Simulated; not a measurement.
C4H16N4Ti (SMILES C[NH][Ti]([NH]C)([NH]C)[NH]C)

Input

```
crystal:
  periodic: [false, false, false]
  atoms:
    - {symbol: C, position_ang: [-1.333974, 2.741385, 0.380092]}
    - {symbol: N, position_ang: [-1.354530, 1.328960, 0.086879]}
    - {symbol: Ti, position_ang: [-0.004215, 0.000587, -0.004025]}
    - {symbol: N, position_ang: [0.461745, -0.346264, -1.809565]}
    - {symbol: C, position_ang: [-0.198188, -0.089923, -3.066567]}
    - {symbol: N, position_ang: [1.557800, 0.589219, 0.895725]}
    - {symbol: C, position_ang: [2.108031, 0.315577, 2.200982]}
    - {symbol: N, position_ang: [-0.680322, -1.570697, 0.815229]}
    - {symbol: C, position_ang: [-0.585377, -2.972506, 0.487698]}
    - {symbol: H, position_ang: [-1.945403, 2.997412, 1.255384]}
    - {symbol: H, position_ang: [-1.691915, 3.348902, -0.461793]}
    - {symbol: H, position_ang: [-0.311117, 3.054995, 0.598064]}
    - {symbol: H, position_ang: [-2.299003, 0.993382, -0.069689]}
    - {symbol: H, position_ang: [1.371946, -0.773001, -1.945312]}
    - {symbol: H, position_ang: [0.395247, 0.554171, -3.728762]}
    - {symbol: H, position_ang: [-1.146217, 0.420513, -2.885168]}
    - {symbol: H, position_ang: [-0.422157, -1.013040, -3.617675]}
    - {symbol: H, position_ang: [2.162895, 1.197770, 0.354812]}
    - {symbol: H, position_ang: [2.189381, 1.219866, 2.818750]}
    - {symbol: H, position_ang: [1.460607, -0.385572, 2.731401]}
    - {symbol: H, position_ang: [3.105856, -0.139609, 2.149106]}
    - {symbol: H, position_ang: [-1.256112, -1.416494, 1.635933]}
    - {symbol: H, position_ang: [-0.009990, -3.095592, -0.432068]}
    - {symbol: H, position_ang: [-0.079927, -3.552191, 1.271612]}
    - {symbol: H, position_ang: [-1.568262, -3.431949, 0.319258]}
basis:
  gaussian: {orbitals: def2-TZVPP}
hamiltonian: {xc: pbe0, dispersion: d4}
output: {orbitals: {seedname: orbitals}}
```

Run with:

```sh
dft run in.yaml --threads 4 --pin off --events-out ev --progress --plain --max-ram 46080MiB --backend cuda --devices 0, --max-vram 37GiB
```

Geometry: PBE0-D4/def2-TZVP.

The calculation used RKS PBE0-D4/def2-TZVPP.

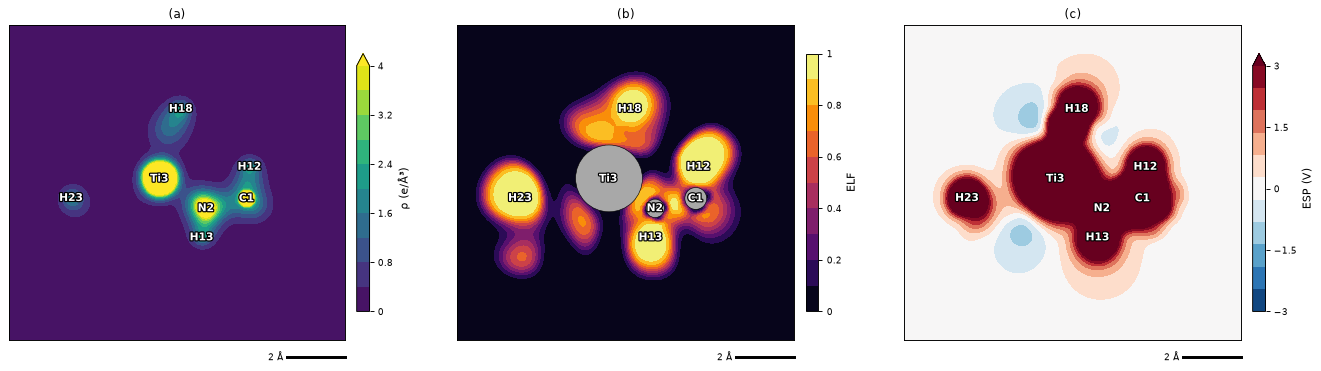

Figure 1. (a) electron density; (b) electron localisation function; (c) molecular electrostatic potential on the plane of atoms Ti3, N2 and H13. Grey discs cover the atomic cores in the ELF map.

**What do the fields say about this system?**

The section cuts through C, N, Ti and H sites. C–N (1.44 Å): ρ at the midpoint is about 1.9 e/Å³; the ELF peaks at about 0.95 between the atoms; localised, covalent bonding. Ti–N (1.90 Å): the density is about 0.9 e/Å³ at the midpoint; the ELF peaks at about 0.90 in the valence shell of N, 0.6 Å from its nucleus, and is about 0.30 at the midpoint. N–H (1.01 Å): the density is about 2.8 e/Å³ at the midpoint; the ELF climbs to about 1 towards the hydrogen, as it does in any bond to H: an ordinary covalent bond to hydrogen. C–H (1.09 Å): ρ is about 2 e/Å³ halfway; the ELF climbs to about 1 towards the hydrogen; a covalent bond by its length. In this plane, outside the dense part of the molecule, the potential is most negative (−1.2 V) near N2 and N6, which lies off the plane.

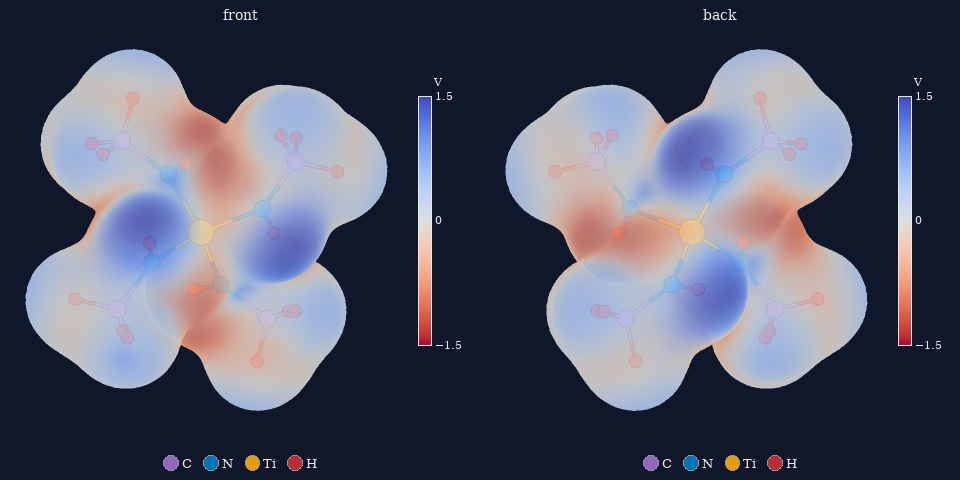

Figure 2. The molecular electrostatic potential painted on the density surface at 0.002 e/bohr³, seen from the front and from behind; the colour scale runs from red (negative) to blue (positive).

**Describe the electrostatic potential map.**

The most negative region (about −0.9 V) lies over N2, N4, N6 and N8, the most positive (about +1.3 V) over H13, H14, H18 and H22.

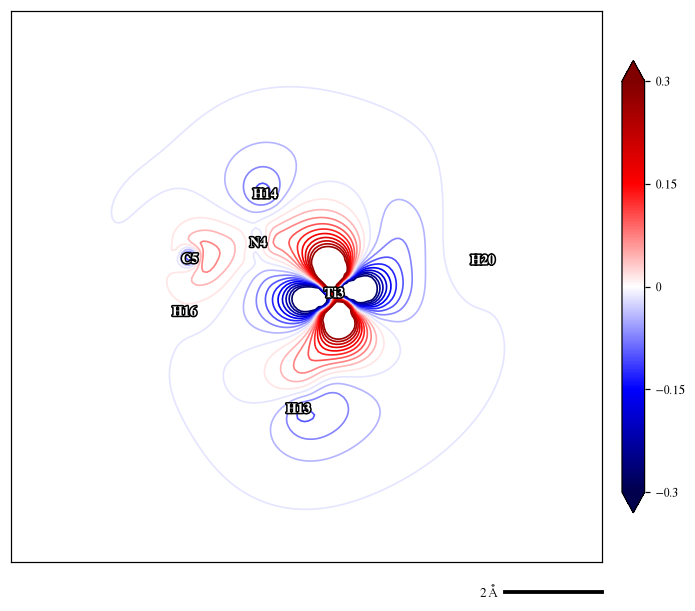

Figure 3. The LUMO on the plane of atoms Ti3, N4 and H14 (values in Å⁻³ᐟ²; the overall sign is arbitrary).

**Where does this orbital lie, and at what energy?**

Its weight (Hirshfeld) is mainly on Ti3 (about 65 %). Its energy is −0.34 eV.

The PBE0-D4/def2-TZVPP single point behind this (25 atoms in its input) took 2.2 s of wall time on one NVIDIA H100 GPU, with 4 threads of AMD EPYC 7R13. The host and GPU were shared, so the time is rough. The program was a development build.
